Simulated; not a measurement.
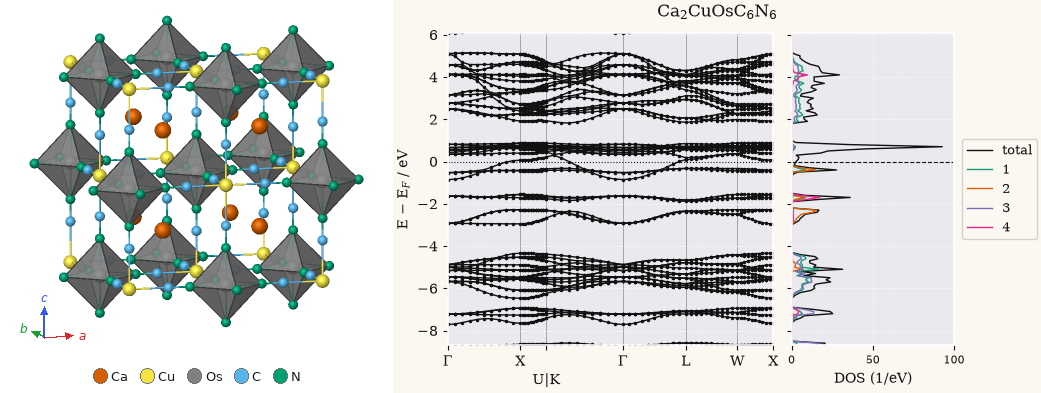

Band structure and density of states, beside the structure. Energies are counted from the Fermi level. The partial curves are projected on Löwdin-orthogonalised atomic shells; they sum to less than the total at higher energies, where shells without a projector contribute.

Structure: Ca$_{2}$CuOsC$_{6}$N$_{6}$, space group Fm-3m (No. 225), 16 atoms in the cell.

Method: DFT PBE, scalar-relativistic, plane waves, PAW, no spin polarisation, 6×6×6 k mesh, 420 eV cutoff, Gaussian smearing of 0.1 eV.

Q: The numbered curves are projections. Which is which? The candidates: C, Cu, N, Os.

A: 1 is C; 2 is Cu; 3 is N; 4 is Os.

Q: Metal, semiconductor or insulator?

A: A metal: 1 band crosses the Fermi level along this path.

The structure is an invented one, so it need not be a known or stable phase. The electron count is odd and the run has no spin polarisation, so a magnetic state may lie lower. Spin-orbit coupling is left out, which matters for Os.

Cost: the PBE single point behind this (16 atoms in its input) took 65 s (wall time) on one thread of Intel Xeon 6975P-C (Granite Rapids), with a peak memory of 1.3 GiB. The host was shared, so the time is rough. The program was a development build.
